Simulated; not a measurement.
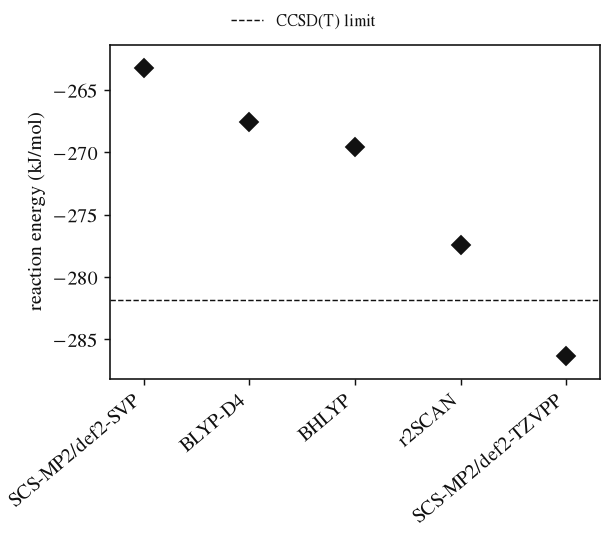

Electronic reaction energy of AlB₂H₅O (B[O][AlH][BH2]) + CH₂ClIO (OC(Cl)I) → AlBH₄O₂ (B[O][AlH][OH]) + CH₃BClI (BC(Cl)I) (SMILES in brackets) at several levels (functionals in def2-TZVPP unless a basis is named), isolated molecules at PBE0-D4 triple-zeta geometries, minima by their frequencies, no zero-point or thermal terms. The line is frozen-core CCSD(T) at the basis limit (MP2 extrapolated from triple and quadruple zeta, plus CCSD(T) less MP2 in a smaller set). No dispersion term is added to BHLYP and r2SCAN. The distance of SCS-MP2/def2-SVP and SCS-MP2/def2-TZVPP to the limit includes basis error. Core potentials past Kr.

> Which level comes closest to the line (CCSD(T) limit), and which misses most?

Closest r2SCAN (−277.4 kJ/mol), against −281.8 kJ/mol; farthest SCS-MP2/def2-SVP (−263.2 kJ/mol).

> Give the values.

```csv
level,kJ/mol,less CCSD(T) limit
SCS-MP2/def2-SVP,−263.2,18.6
BLYP-D4,−267.6,14.2
BHLYP,−269.5,12.3
r2SCAN,−277.4,4.4
SCS-MP2/def2-TZVPP,−286.3,−4.5
CCSD(T) limit,−281.8,0.0
```

Caveats: outer-core shells are correlated without core-valence functions, which makes the correlated values less sure; spin-orbit coupling is left out, and with I it can shift these values; one conformer of each flexible molecule.
